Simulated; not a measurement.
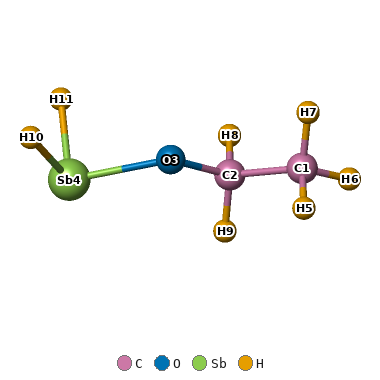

The system is C2H7OSb, SMILES CC[O][SbH2]; the picture shows the reference structure. The first coordinate is: dihedral C1–C2–O3–Sb4; the second: dihedral C2–O3–Sb4–H10. Nothing is relaxed (all other coordinates rigid). Grid: 8 × 8 points. Points are written as (first, second). Energies: kcal/mol, counted from the lowest grid point. Energies and slopes of some neighbouring points disagree (a jump in structure or state, or too coarse a mesh). Method: RKS PBE0-D4/def2-TZVP.

Its coordinates:

```xyz
11

C    -0.5822    1.3759    0.9005
C    -0.5157   -0.0159    0.3197
O     0.5265   -0.0605   -0.6299
Sb    0.6514   -1.6809   -1.7459
H    -0.7879    2.1072    0.1163
H    -1.3721    1.4400    1.6533
H     0.3681    1.6361    1.3709
H    -0.3361   -0.7465    1.1236
H    -1.4839   -0.2748   -0.1378
H     2.1559   -1.1837   -2.3872
H     1.4415   -2.6539   -0.5631
```

Range: dihedral C1–C2–O3–Sb4 from −180 to 135°; dihedral C2–O3–Sb4–H10 from −180 to 135°.

**Predict the map.**

The lowest grid point is at (−180°, −45°). Some other grid points that lie below all their computed neighbours, which need not make them true minima: (−180°, −180°) (2.0 kcal/mol higher). The highest grid point, (0°, 0°), lies 43.2 kcal/mol above the lowest. At the highest point the unbonded atoms C1···H10 come to 1.73 Å, against 4.33 Å at the lowest; the sum of their van der Waals radii is about 3.0 Å.

```
dihedral C2–O3–Sb4–H10 ↓, dihedral C1–C2–O3–Sb4 →  −180  −135  −90   −45     0    45   90  135
                                              135   2.4   2.8  3.0   6.7  11.9   6.8  3.2  3.0
                                               90   2.6   3.5  3.7   6.4  11.3   7.4  4.1  3.3
                                               45   2.6   3.7  4.3  17.7  21.1   6.2  4.3  3.8
                                                0   2.1   3.7  3.2  18.2  43.2  17.8  3.5  3.6
                                              −45   0.0   1.5  1.7  12.2  27.9  15.6  2.1  1.5
                                              −90   2.0   3.4  3.1  15.0  36.8  15.6  3.5  3.6
                                             −135   2.3   3.5  3.8   5.4  18.5  15.8  3.9  3.6
                                             −180   2.0   2.6  3.3   6.4  10.2   5.6  3.1  3.1
```

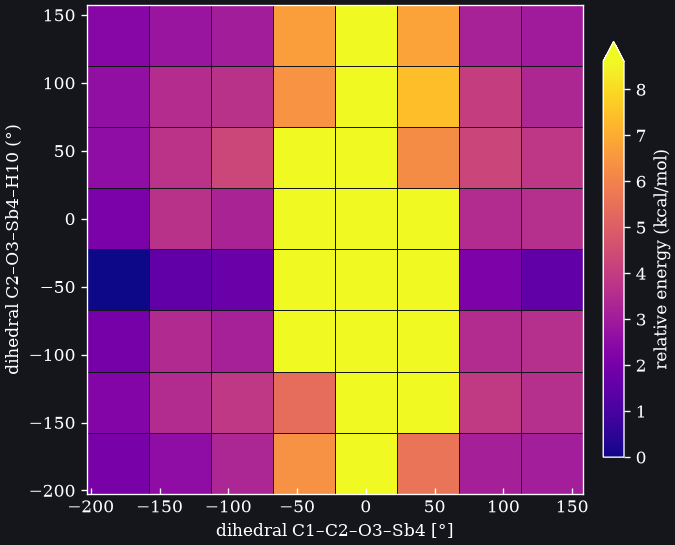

The picture shows one coloured cell a grid point, one colour for all values above the top of the scale.

Each point was launched as `dft run input.yaml --threads 1 --pin off --max-ram 2560MiB --backend cpu --events-out ev --progress --plain --runs-dir out`. Time for the 64 points that were run: 14 min on 1 thread of Arm Neoverse V1 (shared host).
